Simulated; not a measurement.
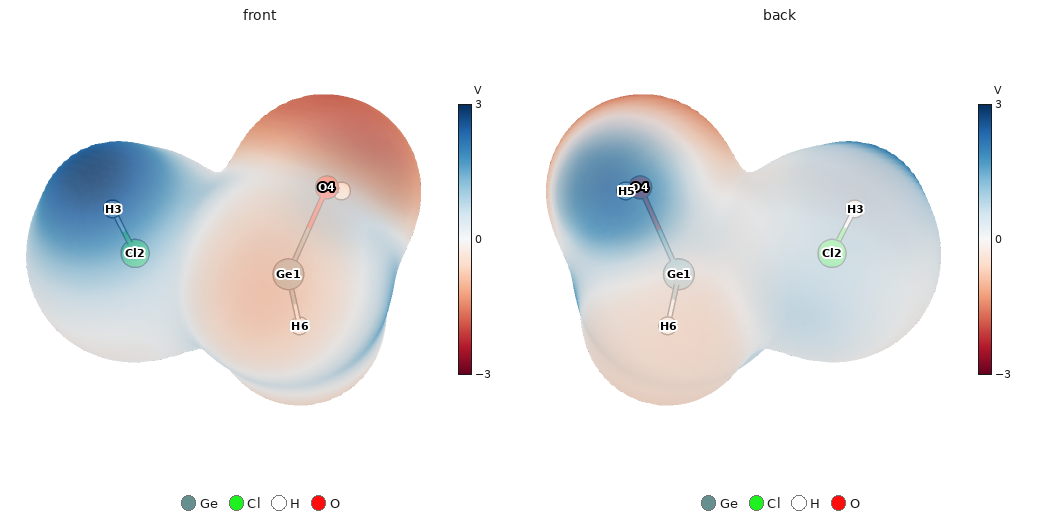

GeH$_{2}$O···HCl. The electrostatic potential painted on the density surface at 0.002 e/bohr³, seen from the front and from behind; the colour scale runs from red (negative) to blue (positive).

Level of theory: RKS PBE0-D4/def2-SVP.

```xyz
6

Ge   -0.0843   -0.2137   -1.0980
Cl    1.3199   -0.2805    1.5061
H     2.2549    0.5067    1.0986
O    -0.9433    1.3262   -0.7628
H    -1.7122    1.2300   -0.1906
H    -1.0991   -1.1757   -0.2845
```

**Where is the surface potential most negative and most positive?**

The most negative region (about −1.8 V, or −42 kcal/mol for a unit charge) lies over O4, the most positive (about +2.8 V, or +65 kcal/mol for a unit charge) over H3. Cl2 shows a σ-hole: about +0.7 V, or +16 kcal/mol for a unit charge at the tip opposite its bond, against about 0.0 V on its flanks. O4 is a likely acceptor of a hydrogen bond.

Timing: the PBE0-D4/def2-SVP relaxation behind this (6 atoms in its input) needed 26 s of wall time on one thread of Intel Xeon 6975P-C (Granite Rapids), with a peak memory of 0.18 GiB. The host was shared, and the program was a development build.
